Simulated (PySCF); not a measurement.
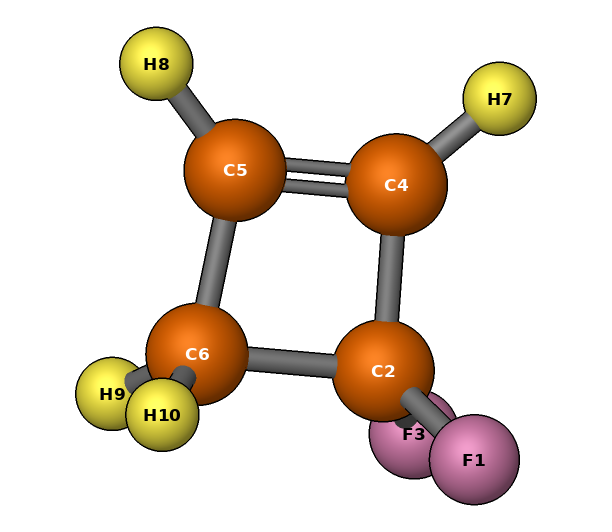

The questions are on Mulliken charges. The computed structure is the end point of a PBE0-D3(BJ)/def2-SVP optimisation. No frequency run is at hand to confirm it as a minimum. Method: PBE0/pcSseg-1 in chloroform (IEF-PCM) (PySCF 2.14.0).

Question: Which atom carries the highest charge (most positive or least negative)?

Answer: C2 (0.45 e).

Question: And the lowest?

Answer: F1, F3 (−0.30 e).

Give the Mulliken charges atom by atom.

```csv
atom,value (e)
F1,−0.30
C2,0.45
F3,−0.30
C4,−0.10
C5,−0.16
C6,−0.14
H7,0.11
H8,0.12
H9,0.16
H10,0.16
```

Mulliken values depend strongly on the basis set and can even reverse the polarity of a bond.

The PBE0/pcSseg-1 NMR shielding run behind this (10 atoms in its input) took 27 s on one thread of Intel Xeon at 2.5 GHz, with a peak memory of 0.63 GiB. The host was shared with other jobs, which can slow a run.
